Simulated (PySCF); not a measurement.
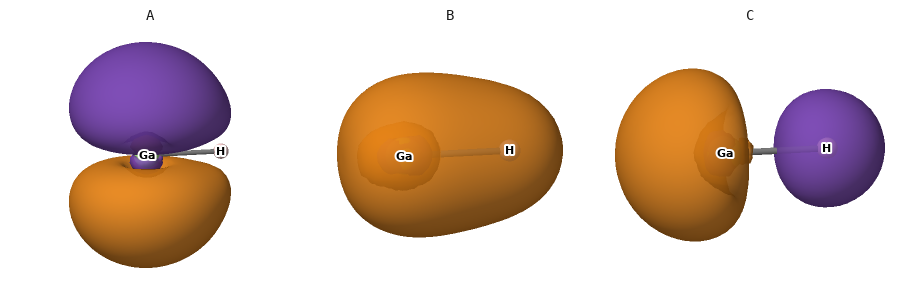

*GaH (charge +1, doublet). Three frontier α-spin orbitals, each drawn at the value that holds 80 % of its norm (orange and purple are the two phases), in no order; of a degenerate pair one member is drawn.*

Theory: PySCF, PBE0/def2-TZVPPD, non-relativistic Hamiltonian with scalar-relativistic core potentials where named, at a bond length of 1.667 Å.

Name the orbitals and rank them from lowest to highest energy.

Orbital B: σ, occupied in this spin, −19.31 eV; shared between the atoms (Ga 65 %, H 35 %).
Orbital C: σ, occupied in this spin, −14.57 eV; mainly on Ga (70 %).
Orbital A: π, empty in this spin, −8.49 eV; almost wholly on Ga.
